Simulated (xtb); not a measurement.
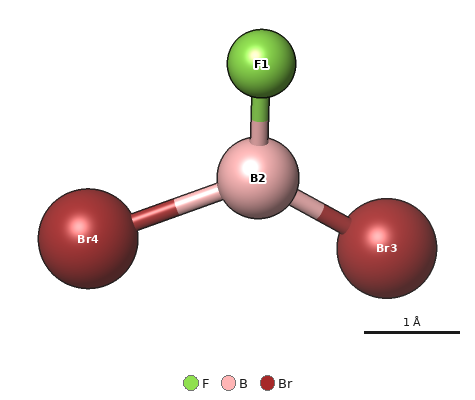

Figure 1. The structure as given in the input (ball-and-stick view, seen at an oblique angle; atoms are numbered from 1 in the order of the input). Bond lengths as drawn: B–Br 1.65 to 1.92 Å and B–F 1.35 Å.

**Geometry relaxation of BBr2F (part 1 of 2)**

System: BBr2F.
Method: GFN1-xTB (xtb 6.7.1 later snapshot).

**Log**
```
* xtb version 6.7.1
   ID    Z sym.   atoms
    1    9 F      1
    2    5 B      2
    3   35 Br     3, 4

           -------------------------------------------------
          |                Calculation Setup                |
           -------------------------------------------------

          program call               : xtb --ohess loose --gfn 1 -u 0 -- mol.xyz
          coordinate file            : mol.xyz
          omp threads                :                     1

           -------------------------------------------------
          |                 G F N 1 - x T B                 |
           -------------------------------------------------

      * Hamiltonian:
        H0-scaling (s, p, d)           1.850000    2.250000    2.000000
        zeta-weighting                 0.000000
      * Dispersion:
        s8                             2.400000
        a1                             0.630000
        a2                             5.000000
        s9                             0.000000
      * Repulsion:
        kExp                           1.500000
        rExp                           1.000000
      * Coulomb:
        alpha                          2.000000
        third order                    atomic
        anisotropic                    false
      * Halogen bond correction:
        rad-scale                      1.300000
        damping                        0.440000

          ...................................................
          :                      SETUP                      :
          :.................................................:
          :  # basis functions                  28          :
          :  # atomic orbitals                  26          :
          :  # shells                           10          :
          :  # electrons                        24          :
          :  # halogen bonds                     0          :
          :  max. iterations                   250          :
          :  Hamiltonian                  GFN1-xTB          :
          :  restarted?                      false          :
          :  GBSA solvation                  false          :
          :  PC potential                    false          :
          :  electronic temp.          300.0000000     K    :
          :  accuracy                    1.0000000          :
          :  -> integral cutoff          0.2500000E+02      :
          :  -> integral neglect         0.1000000E-07      :
          :  -> SCF convergence          0.1000000E-05 Eh   :
          :  -> wf. convergence          0.2000000E-04 e    :
          :  Broyden damping             0.4000000          :
          :  net charge                          0          :
          :  unpaired electrons                  0          :
          ...................................................

 iter      E             dE          RMSdq      gap      omega  full diag
   1    -14.3529351 -0.143529E+02  0.793E+00    6.27       0.0  T
   2    -14.4770427 -0.124108E+00  0.443E+00    4.18       1.0  T
   3    -14.4803108 -0.326810E-02  0.233E+00    4.82       1.0  T
   4    -14.4806906 -0.379773E-03  0.542E-01    4.36       1.0  T
   5    -14.4820066 -0.131607E-02  0.161E-01    4.65       1.0  T
   6    -14.4821491 -0.142422E-03  0.264E-02    4.58       1.9  T
   7    -14.4821525 -0.348555E-05  0.367E-03    4.57      13.6  T
   8    -14.4821525  0.219299E-07  0.399E-03    4.57      12.5  T
   9    -14.4821526 -0.783513E-07  0.204E-06    4.57   24496.6  T
  10    -14.4821526 -0.230926E-13  0.170E-06    4.57   29377.4  T

   *** convergence criteria satisfied after 10 iterations ***

         #    Occupation            Energy/Eh            Energy/eV
      -------------------------------------------------------------
         1        2.0000           -0.8466962             -23.0398
       ...           ...                  ...                  ...
         6        2.0000           -0.5596572             -15.2290
         7        2.0000           -0.5484128             -14.9231
         8        2.0000           -0.5038326             -13.7100
         9        2.0000           -0.4945977             -13.4587
        10        2.0000           -0.4648117             -12.6482
        11        2.0000           -0.4450885             -12.1115
        12        2.0000           -0.4367499             -11.8846 (HOMO)
        13                         -0.2687849              -7.3140 (LUMO)
        14                         -0.2134801              -5.8091
        15                         -0.1606557              -4.3717
        16                         -0.1458058              -3.9676
        17                         -0.1456960              -3.9646
       ...                                ...                  ...
        26                          1.1696259              31.8271
      -------------------------------------------------------------
                  HL-Gap            0.1679650 Eh            4.5706 eV
             Fermi-level           -0.3527674 Eh           -9.5993 eV

 SCC (total)                   0 d,  0 h,  0 min,  0.003 sec
 SCC setup                      ...        0 min,  0.000 sec (  1.592%)
 Dispersion                     ...        0 min,  0.000 sec (  0.706%)
 classical contributions        ...        0 min,  0.000 sec (  0.131%)
 integral evaluation            ...        0 min,  0.001 sec ( 23.547%)
 iterations                     ...        0 min,  0.001 sec ( 40.596%)
 molecular gradient             ...        0 min,  0.001 sec ( 29.971%)
 printout                       ...        0 min,  0.000 sec (  3.163%)

         :::::::::::::::::::::::::::::::::::::::::::::::::::::
         ::                     SUMMARY                     ::
         :::::::::::::::::::::::::::::::::::::::::::::::::::::
         :: total energy             -14.349976110091 Eh    ::
         :: gradient norm              0.426835359298 Eh/a0 ::
         :: HOMO-LUMO gap              4.570559965914 eV    ::
         ::.................................................::
         :: SCC energy               -14.482152600163 Eh    ::
         :: -> electrostatic           0.028345143334 Eh    ::
         :: repulsion energy           0.133463806727 Eh    ::
         :: dispersion energy         -0.001287316655 Eh    ::
         :: halogen bond corr.         0.000000000000 Eh    ::
         :: add. restraining           0.000000000000 Eh    ::
         :: total charge              -0.000000000000 e     ::
         :::::::::::::::::::::::::::::::::::::::::::::::::::::

      -----------------------------------------------------------
     |                   =====================                   |
     |                        A N C O P T                        |
     |                   =====================                   |
     |               Approximate Normal Coordinate               |
     |                Rational Function Optimizer                |
      -----------------------------------------------------------

          ...................................................
          :                      SETUP                      :
          :.................................................:
          :   optimization level             loose          :
          :   max. optcycles                   200          :
          :   ANC micro-cycles                  20          :
          :   degrees of freedom                 6          :
          :.................................................:
          :   RF solver                   davidson          :
          :   write xtbopt.log                true          :
          :   linear?                        false          :
          :   energy convergence         0.5000000E-04 Eh   :
          :   grad. convergence          0.4000000E-02 Eh/α :
          :   maximum RF displ.          1.0000000          :
          :   Hlow (freq-cutoff)         0.1000000E-01      :
          :   Hmax (freq-cutoff)         5.0000000          :
          :   S6 in model hess.         20.0000000          :
          ...................................................

generating ANC from exact Hessian ...
Using Lindh-Hessian (1995)
 Shifting diagonal of input Hessian by    8.6630331946345816E-003
 Lowest  eigenvalues of input Hessian
    0.000000    0.000000    0.000000    0.000000    0.000000    0.000000
    0.010000    0.064170    0.162214    0.420964    1.188139    1.708448
 Highest eigenvalues
    0.010000    0.064170    0.162214    0.420964    1.188139    1.708448

........................................................................
.............................. CYCLE    1 ..............................
........................................................................

 iter      E             dE          RMSdq      gap      omega  full diag
   1    -14.4821526 -0.144822E+02  0.986E-08    4.57       0.0  T
   2    -14.4821526  0.213163E-13  0.424E-08    4.57  100000.0  T
   3    -14.4821526 -0.373035E-13  0.531E-09    4.57  100000.0  T
     SCC iter.                  ...        0 min,  0.000 sec
     gradient                   ...        0 min,  0.001 sec
 * total energy  :   -14.3499761 Eh     change       -0.2131628E-13 Eh
   gradient norm :     0.4268354 Eh/α   predicted     0.0000000E+00 (-100.00%)
   displ. norm   :     0.3394117 α      lambda       -0.1262778E+00
   maximum displ.:     0.2056137 α      in ANC's #4, #6, #5, ...

........................................................................
.............................. CYCLE    2 ..............................
........................................................................

 iter      E             dE          RMSdq      gap      omega  full diag
   1    -14.4596306 -0.144596E+02  0.808E-01    4.44       0.0  T
   2    -14.4640252 -0.439462E-02  0.400E-01    4.72       1.0  T
   3    -14.4647088 -0.683521E-03  0.188E-01    4.68       1.0  T
   4    -14.4647078  0.926039E-06  0.559E-02    4.67       1.0  T
   5    -14.4647121 -0.425360E-05  0.175E-02    4.69       2.9  T
   6    -14.4647137 -0.167212E-05  0.627E-04    4.68      79.8  T
   7    -14.4647138 -0.199649E-08  0.130E-04    4.68     384.5  T
   8    -14.4647138 -0.470841E-10  0.273E-06    4.68   18337.8  T
     SCC iter.                  ...        0 min,  0.001 sec
     gradient                   ...        0 min,  0.001 sec
 * total energy  :   -14.4092768 Eh     change       -0.5930064E-01 Eh
   gradient norm :     0.0548706 Eh/α   predicted    -0.7041256E-01 (  18.74%)
   displ. norm   :     0.2129260 α      lambda       -0.2684120E-02
   maximum displ.:     0.2075393 α      in ANC's #1, #6, #2, ...

........................................................................
.............................. CYCLE    3 ..............................
........................................................................

 iter      E             dE          RMSdq      gap      omega  full diag
   1    -14.4605279 -0.144605E+02  0.127E-01    4.58       0.0  T
   2    -14.4606362 -0.108289E-03  0.653E-02    4.61       1.0  T
   3    -14.4606574 -0.211549E-04  0.278E-02    4.61       1.8  T
   4    -14.4606573  0.789601E-07  0.742E-03    4.60       6.7  T
   5    -14.4606574 -0.922779E-07  0.234E-03    4.61      21.3  T
   6    -14.4606574 -0.305471E-07  0.275E-05    4.60    1818.0  T
   7    -14.4606574 -0.275158E-11  0.814E-06    4.60    6145.5  T
     SCC iter.                  ...        0 min,  0.001 sec
     gradient                   ...        0 min,  0.001 sec
 * total energy  :   -14.4099742 Eh     change       -0.6974480E-03 Eh
   gradient norm :     0.0321694 Eh/α   predicted    -0.1402905E-02 ( 101.15%)
   displ. norm   :     0.2814700 α      lambda       -0.5947148E-02
   maximum displ.:     0.2502607 α      in ANC's #1, #6, #2, ...

........................................................................
.............................. CYCLE    4 ..............................
........................................................................

 iter      E             dE          RMSdq      gap      omega  full diag
   1    -14.4607076 -0.144607E+02  0.347E-01    4.80       0.0  T
   2    -14.4617175 -0.100987E-02  0.186E-01    4.61       1.0  T
   3    -14.4619199 -0.202414E-03  0.372E-02    4.69       1.3  T
   4    -14.4619207 -0.803574E-06  0.259E-02    4.69       1.9  T
   5    -14.4619209 -0.226943E-06  0.116E-02    4.69       4.3  T
   6    -14.4619212 -0.273931E-06  0.119E-04    4.69     421.2  T
   7    -14.4619212 -0.989733E-10  0.537E-06    4.69    9315.0  T
     SCC iter.                  ...        0 min,  0.001 sec
     gradient                   ...        0 min,  0.001 sec
 * total energy  :   -14.4105872 Eh     change       -0.6130055E-03 Eh
   gradient norm :     0.0330368 Eh/α   predicted    -0.3209159E-02 ( 423.51%)
   displ. norm   :     0.1010395 α      lambda       -0.1958669E-02
   maximum displ.:     0.0762536 α      in ANC's #1, #2, #6, ...

........................................................................
.............................. CYCLE    5 ..............................
........................................................................

 iter      E             dE          RMSdq      gap      omega  full diag
   1    -14.4617968 -0.144618E+02  0.166E-01    4.67       0.0  T
   2    -14.4620312 -0.234420E-03  0.923E-02    4.75       1.0  T
   3    -14.4620810 -0.497829E-04  0.191E-02    4.73       2.6  T
   4    -14.4620812 -0.146285E-06  0.130E-02    4.74       3.8  T
   5    -14.4620812 -0.705621E-07  0.577E-03    4.73       8.7  T
   6    -14.4620813 -0.679941E-07  0.274E-05    4.73    1824.3  T
   7    -14.4620813 -0.653166E-11  0.602E-06    4.73    8302.8  T
     SCC iter.                  ...        0 min,  0.001 sec
     gradient                   ...        0 min,  0.001 sec
 * total energy  :   -14.4116468 Eh     change       -0.1059611E-02 Eh
   gradient norm :     0.0027784 Eh/α   predicted    -0.9893323E-03 (  -6.63%)
   displ. norm   :     0.0096091 α      lambda       -0.1319219E-04
   maximum displ.:     0.0088724 α      in ANC's #1, #6, #2, ...

........................................................................
.............................. CYCLE    6 ..............................
........................................................................

 iter      E             dE          RMSdq      gap      omega  full diag
   1    -14.4620498 -0.144620E+02  0.131E-02    4.73       0.0  T
   2    -14.4620512 -0.136948E-05  0.747E-03    4.74       6.7  T
   3    -14.4620515 -0.296996E-06  0.129E-03    4.74      38.6  T
   4    -14.4620515 -0.146865E-08  0.926E-04    4.74      54.0  T
   5    -14.4620515 -0.227178E-09  0.390E-04    4.74     128.1  T
   6    -14.4620515 -0.351681E-09  0.250E-07    4.74  100000.0  T
   7    -14.4620515 -0.177636E-13  0.191E-07    4.74  100000.0  T
     SCC iter.                  ...        0 min,  0.001 sec
     gradient                   ...        0 min,  0.001 sec
 * total energy  :   -14.4116536 Eh     change       -0.6812663E-05 Eh
   gradient norm :     0.0006944 Eh/α   predicted    -0.6596754E-05 (  -3.17%)
   displ. norm   :     0.0028299 α      lambda       -0.7262294E-06
   maximum displ.:     0.0020132 α      in ANC's #2, #3, #5, ...

   *** GEOMETRY OPTIMIZATION CONVERGED AFTER 6 ITERATIONS ***

------------------------------------------------------------------------
 total energy gain   :        -0.0616775 Eh      -38.7032 kcal/mol
 total RMSD          :         0.2170856 a0        0.1149 Å
 total power (kW/mol):       -26.9890519 (step)********** (real)
------------------------------------------------------------------------

 ANCopt (total)                0 d,  0 h,  0 min,  0.013 sec
 optimizer setup                ...        0 min,  0.000 sec (  0.341%)
 model hessian                  ...        0 min,  0.000 sec (  0.292%)
 ANC generation                 ...        0 min,  0.000 sec (  0.245%)
 coordinate transformation      ...        0 min,  0.000 sec (  0.159%)
 single point calculation       ...        0 min,  0.013 sec ( 95.103%)
 optimization log               ...        0 min,  0.000 sec (  1.209%)
 hessian update                 ...        0 min,  0.000 sec (  0.096%)
 rational function              ...        0 min,  0.000 sec (  1.544%)

================
 final structure:
================
4
 xtb: 6.7.1
F            1.31143284775839        0.47402404616504        0.40353520036220
B            0.11580807559374        0.04740681778288        0.03319169826286
Br          -0.47924094695485       -1.66288990557331        0.70561105829331
Br          -0.91740997639727        1.17979904162539       -1.14308795691837

 Bond Distances (Angstroems)
 ---------------------------
F1-B2=1.3224         B2-F1=1.3224         B2-Br3=1.9317        B2-Br4=1.9322        Br3-B2=1.9317        Br4-B2=1.9322
 F  B  Rav=1.3224 sigma=0.0000  Rmin=1.3224  Rmax=1.3224     1
 Br B  Rav=1.9319 sigma=0.0003  Rmin=1.9317  Rmax=1.9322     2

 selected bond angles (degree)
 --------------------
Br3-B2-F1=117.82               Br4-B2-F1=117.70               Br4-B2-Br3=124.48

 selected dihedral angles (degree)
```

Cost: the xtb run behind this (4 atoms in its input) took 0.09 s (wall time) on one thread of Arm Neoverse V2. The command was `xtb --ohess loose --gfn 1 -u 0 -- mol.xyz > out.txt`. The host was shared with other jobs, which can slow a run.
